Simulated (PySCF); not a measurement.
## NMR shielding calculation, with input and output: C₅H₇N

The run: NMR shielding calculation of C₅H₇N (cyclopropylacetonitrile), SMILES N#CCC1CC1. Method and program: GIAO OPBE/pcSseg-1 NMR shielding, non-relativistic, gas phase (PySCF 2.14.0).

The geometry comes from this level: GFN2-xTB. It belongs to a series of runs on one base structure; here: OPBE/pcSseg-1; damp 0.1. Figures and captions count atoms from 1; the log counts them from 0 in places.

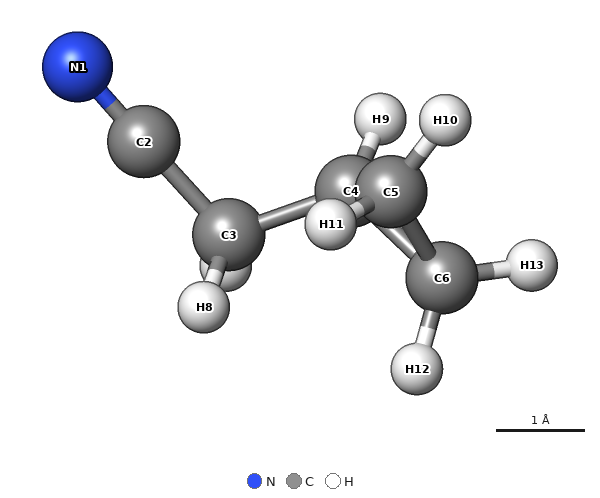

**Figure 1.** The input geometry (ball-and-stick view, seen at a tilt; atoms are numbered from 1 in the order of the input).

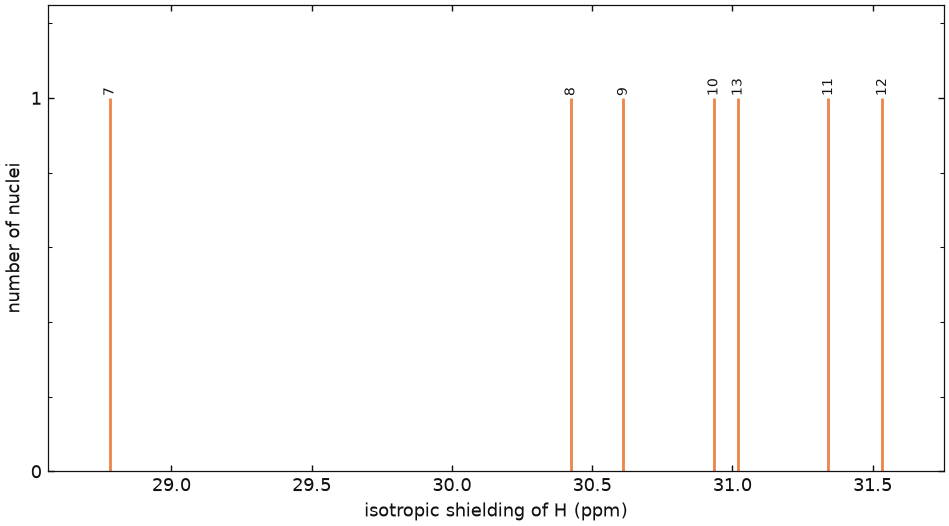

**Figure 2.** Isotropic shieldings of the hydrogen nuclei in this fixed geometry, labelled by atom number; shielding grows to the right, so chemical shift grows to the left. The least shielded is H7 (28.8 ppm), the most shielded H12 (31.5 ppm).

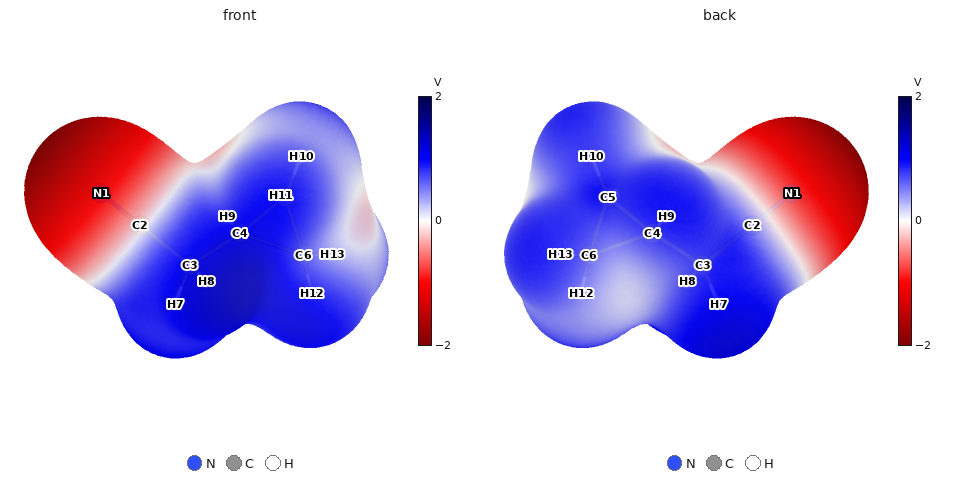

**Figure 3.** The molecular electrostatic potential painted on the density surface at 0.002 e/bohr³, seen at a tilt and from behind; the colour scale runs from red (negative) to blue (positive). A positive charge is drawn to the negative regions and a negative charge to the positive ones.

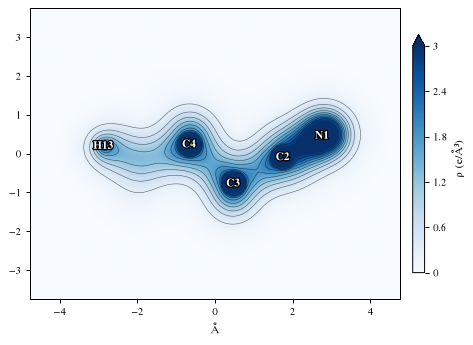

**Figure 4.** Total electron density on the plane of atoms C2, C3 and C4. The section cuts through N, C and H sites. C–N (1.14 Å): ρ is about 3.5 e/Å³ halfway. C–C (1.44 Å): ρ is about 1.8 e/Å³ halfway.

The input that produced these results follows, with the program's output.

### Input file
```
{"job": {"kind": "nmr", "xc": "OPBE", "basis": "pcSseg-1", "pop": false, "scf": {"damp": 0.1}}, "charge": 0, "multiplicity": 1}
N     -2.523437     1.807204    -0.975449
C     -1.968247     0.921473    -0.513508
C     -1.249230    -0.189732     0.058802
C      0.177469    -0.224360    -0.455614
C      1.228206     0.601438     0.221228
C      1.236893    -0.890104     0.368809
H     -1.774400    -1.113656    -0.205251
H     -1.258148    -0.082786     1.147079
H      0.243855    -0.327748    -1.531914
H      1.988747     1.065285    -0.387353
H      0.937140     1.197437     1.073220
H      0.953254    -1.310343     1.322197
H      2.003509    -1.453623    -0.139974
```

The first line tells a small driver script what to run in PySCF; the rest is the geometry in Å.

Command:
```bash
OMP_NUM_THREADS=1 python <driver script> task.json out
```

### Log
```
damping 0.10 in the first 6 cycles
final grid: 104640 points
cycle   1  E = -249.2422307483  dE =  6.566e-01  |g| = 5.225e-01  |ddm| = 3.270e+00
cycle   2  E = -249.0903294429  dE =  1.519e-01  |g| = 9.736e-01  |ddm| = 1.320e+00
cycle   3  E = -248.3512865627  dE =  7.390e-01  |g| = 2.046e+00  |ddm| = 2.010e+00
cycle   4  E = -243.4735892364  dE =  4.878e+00  |g| = 3.544e+00  |ddm| = 1.069e+01
cycle   5  E = -224.7171151129  dE =  1.876e+01  |g| = 7.691e+00  |ddm| = 1.925e+01
cycle   6  E = -183.8054066554  dE =  4.091e+01  |g| = 1.464e+01  |ddm| = 2.564e+01
cycle   7  E = -193.3604113595  dE = -9.555e+00  |g| = 1.157e+01  |ddm| = 3.087e+01
cycle   8  E = -222.7501833952  dE = -2.939e+01  |g| = 6.978e+00  |ddm| = 4.311e+01
cycle   9  E = -205.1465392775  dE =  1.760e+01  |g| = 8.535e+00  |ddm| = 4.464e+01
cycle  10  E = -247.4336915091  dE = -4.229e+01  |g| = 2.886e+00  |ddm| = 2.715e+01
cycle  11  E = -243.8226524239  dE =  3.611e+00  |g| = 3.517e+00  |ddm| = 9.112e+00
cycle  12  E = -248.8247428218  dE = -5.002e+00  |g| = 1.384e+00  |ddm| = 9.077e+00
cycle  13  E = -249.2171195257  dE = -3.924e-01  |g| = 6.222e-01  |ddm| = 1.351e+00
cycle  14  E = -249.2766876468  dE = -5.957e-02  |g| = 3.780e-01  |ddm| = 5.813e-01
cycle  15  E = -249.3081999420  dE = -3.151e-02  |g| = 1.712e-01  |ddm| = 3.807e-01
cycle  16  E = -249.3150567958  dE = -6.857e-03  |g| = 6.093e-02  |ddm| = 1.933e-01
cycle  17  E = -249.3158905511  dE = -8.338e-04  |g| = 1.335e-02  |ddm| = 5.270e-02
cycle  18  E = -249.3159259999  dE = -3.545e-05  |g| = 4.717e-03  |ddm| = 1.277e-02
cycle  19  E = -249.3159303993  dE = -4.399e-06  |g| = 2.182e-03  |ddm| = 5.047e-03
cycle  20  E = -249.3159314969  dE = -1.098e-06  |g| = 4.296e-04  |ddm| = 1.720e-03
cycle  21  E = -249.3159315288  dE = -3.187e-08  |g| = 2.511e-04  |ddm| = 6.870e-04
cycle  22  E = -249.3159315444  dE = -1.565e-08  |g| = 2.250e-05  |ddm| = 2.412e-04
cycle  23  E = -249.3159315445  dE = -6.543e-11  |g| = 1.565e-05  |ddm| = 2.863e-05
converged SCF energy = -249.3159315445

GIAO shielding tensors (ppm)
atom      isotropic    diamagn.    paramagn.     s11        s22        s33       span
  0 N      -15.633     339.487    -355.120   -176.774   -170.683    300.559    477.333
  1 C       71.194     259.460    -188.266    -41.697    -35.347    290.626    332.322
  2 C      163.830     246.369     -82.539    148.717    160.423    182.350     33.633
  3 C      174.289     249.472     -75.183    147.903    161.023    213.942     66.039
  4 C      179.137     251.125     -71.988    148.860    176.856    211.694     62.834
  5 C      179.117     252.336     -73.219    151.082    176.529    209.740     58.658
  6 H       28.780      27.479       1.301     23.364     27.995     34.981     11.617
  7 H       30.424      29.163       1.261     25.550     30.113     35.608     10.059
  8 H       30.611      31.897      -1.286     23.918     28.595     39.320     15.401
  9 H       30.933      30.787       0.146     25.490     26.670     40.640     15.151
 10 H       31.342      31.331       0.011     26.253     28.405     39.369     13.116
 11 H       31.534      31.153       0.381     25.829     29.043     39.731     13.902
 12 H       31.020      30.441       0.579     25.299     26.853     40.908     15.609
```

### Results in brief

- outcome: converged
- total energy: −249.315932 hartree
- HOMO: −7.41 eV
- LUMO: −0.04 eV
- dipole moment: 3.95 D
- isotropic shielding, N: −15.6 ppm
- isotropic shielding, C: 71.2 to 179.1 ppm
- isotropic shielding, H: 28.8 to 31.5 ppm
- hardware: 1 CPU thread, shared host
- wall time: 30 s
- peak memory: 0.61 GiB

### Notes

Settings noted for this run: OPBE/pcSseg-1; damp 0.1.

Hardware: one thread of Arm Neoverse V1. The machine was shared with other jobs.
